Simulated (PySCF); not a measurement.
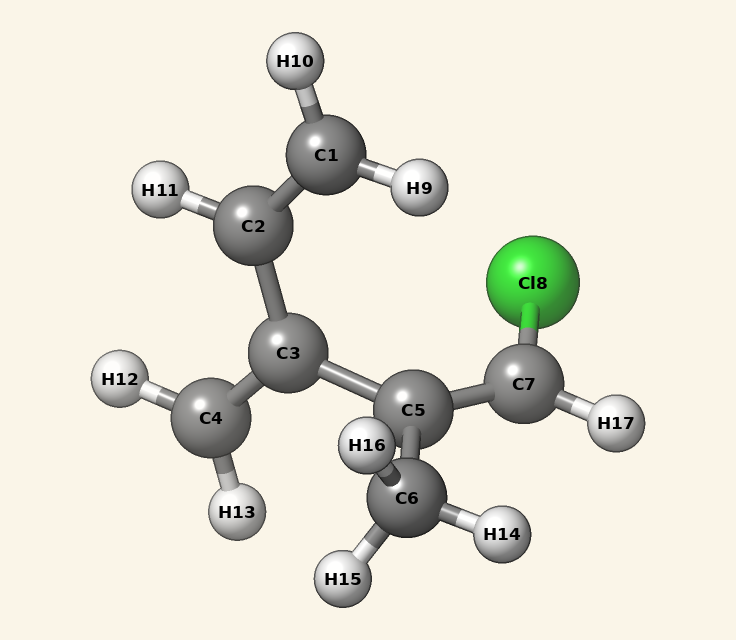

Numbered structure. Computed geometry: GFN2-xTB optimisation. No frequency run is at hand to confirm it as a minimum.

**How are the neighbours of atom 5 arranged?**

C5 has 3 neighbours (C3 at 1.49, C6 at 1.50, C7 at 1.32 Å); the arrangement is trigonal planar.

**Describe the coordination of atom 4.**

C4 has 3 neighbours (C3 at 1.33, H12 at 1.08, H13 at 1.08 Å); the arrangement is trigonal planar.

**What is the geometry at C6?**

C6 has 4 neighbours (C5 at 1.50, H14 at 1.09, H15 at 1.09, H16 at 1.09 Å); the arrangement is tetrahedral.

**What is the geometry at C3?**

C3 has 3 neighbours (C2 at 1.46, C4 at 1.33, C5 at 1.49 Å); the arrangement is trigonal planar.

**Which bond is the longest?**

C7–Cl8, 1.726 Å.

**What is the dihedral angle C2–C3–C5–C6?**

94° in size, that is about perpendicular.

Time and hardware: the TDDFT CAM-B3LYP/def2-SVPD run behind this (17 atoms in its input) took 53 s on one thread of Arm Neoverse V2, with a peak memory of 1 GiB. The host was shared, so the time is rough.
